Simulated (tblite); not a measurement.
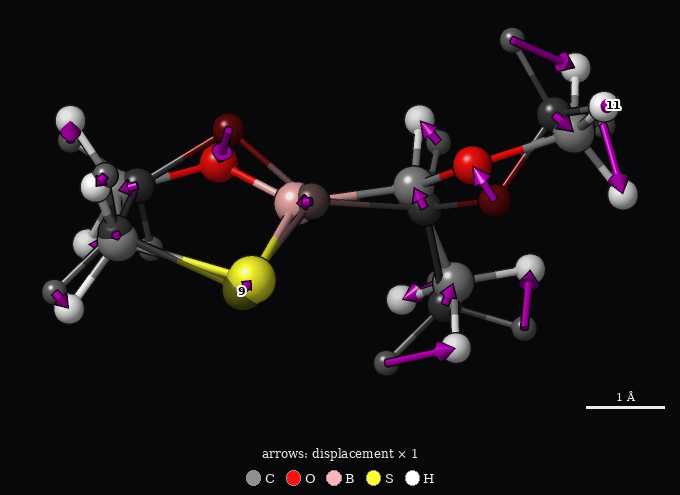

This is a relaxation of C$_{5}$H$_{11}$BO$_{2}$S. The starting structure is drawn faded, the final one solid; purple arrows show the displacements, at their true length. The two geometries are superimposed by the best rigid fit.

The picture is a ball-and-stick view, seen from a free direction.

Level of theory: GFN2-xTB geometry optimisation, gas phase in tblite. 

What did the optimiser do to the structure, and how much energy did it gain?

Answer. The energy falls by 1.323 eV in 132 geometry steps. The largest move after the best rigid fit is that of an H atom, 1.10 Å. By element the largest moves are H 1.10 Å, O 0.70 Å, C 0.35 Å, B 0.23 Å, S 0.18 Å. Near-neighbour distances that change, for instance: B–S 1.919 → 1.800 Å, B–O 1.451 → 1.337 Å, B–C 1.557 → 1.602 Å, C–H 1.126 → 1.087 Å. Among the angles between lasting bonds that change: O–B–S 100.2° → 113.2°, C–B–O 131.9° → 121.1°, C–C–S 97.4° → 106.9°. Groups turn about C–O by about 50°, C–O by about 50°, C–C by about 45°.

The GFN2-xTB geometry optimisation behind this (20 atoms in its input) took 0.9 s on one thread of Arm Neoverse V2, with a peak memory of 0.18 GiB. The host was shared with other jobs.
